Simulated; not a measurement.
# Charge states of Br_C in SiC

Br on a C site (Br_C) in SiC (F4̄3m), in a supercell of 54 atoms, by r²SCAN. Formation energies are given with chemical potentials of the pure elements. For C that is the C-rich limit. Other conditions shift all charge states alike, by an amount that depends on the compounds of Br too. The solid line is the lowest formation energy, dotted lines continue each charge state, and the slope is the charge.

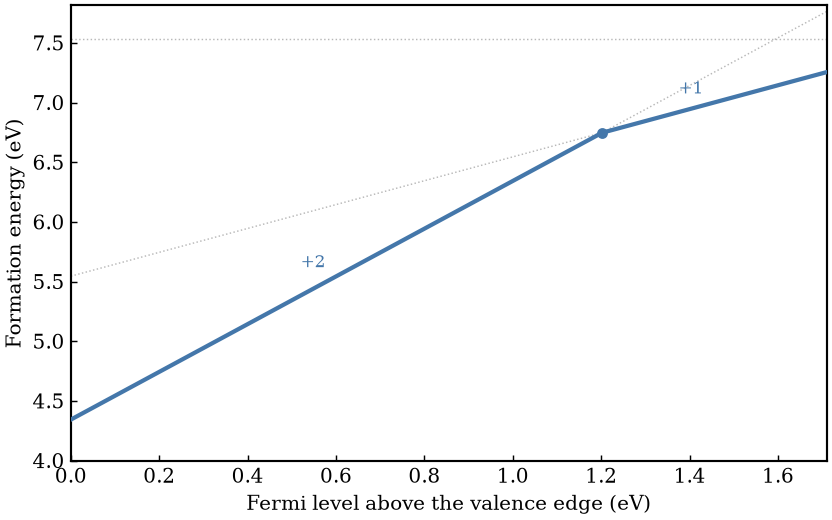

From the valence edge to the conduction edge the lowest charge state goes +2 → +1. The transition level is ε(+2/+1) = 1.20 eV, counted from the valence edge.

Charge states from +2 to −1 were run. In charge state −1 carriers would sit in a band of the host, so it is left out. The corrections for finite cell size reach 1.49 eV. The gap is 1.71 eV in r²SCAN, as a rule still less than the measured one. The chemical potential of Br is that of the pure element; where a compound with the host's elements holds it more firmly, the true limit is lower, which raises all these energies alike and leaves the levels alone.

Unless a measurement is named, the values are calculated.

Wall times in the study that this comes from, which may hold more runs than are used here, all on 4 threads of Intel Xeon Platinum 8375C at 2.90GHz (Ice Lake), shared host:

| run | level | formula | atoms | charge | k-mesh | cutoff | runs | wall time |
| --- | --- | --- | --- | --- | --- | --- | --- | --- |
| relaxation of atoms | r2SCAN | Si27C26Br | 54 | -1 to +1 | 2×2×2 | 500 eV | 2 | 2 to 2.4 min each |
| relaxation of atoms | r2SCAN, spin-polarised | Si27C26Br | 54 | -1 to +2 | 2×2×2 | 500 eV | 4 | 4.5 to 9.8 min each |
| relaxation of atoms | r2SCAN | SiC | 2 | 0 | 6×6×6 | 500 eV | 1 | 0.93 s |
| SCF, from a saved state | r2SCAN | Si27C26Br | 54 | -1 to +1 | 2×2×2 | 500 eV | 2 | 13 s each |
| SCF, from a saved state | r2SCAN, spin-polarised | Si27C26Br | 54 | 0 | 2×2×2 | 500 eV | 5 | 51 to 94 s each |
| SCF and fields at the nuclei, from a saved state | r2SCAN, spin-polarised | Si27C26Br | 54 | -1 to +2 | 2×2×2 | 500 eV | 4 | 28 to 32 s each |
| SCF and bands | r2SCAN | SiC | 2 | 0 | 6×6×6 | 500 eV | 1 | 1.4 s |
| place-levels (post-processing) | r2SCAN | Si27C26Br | 54 | 0 | – | – | 1 | 0.58 s |

Each time is that of one step. Some steps read the files of earlier runs, which need not all be listed here.
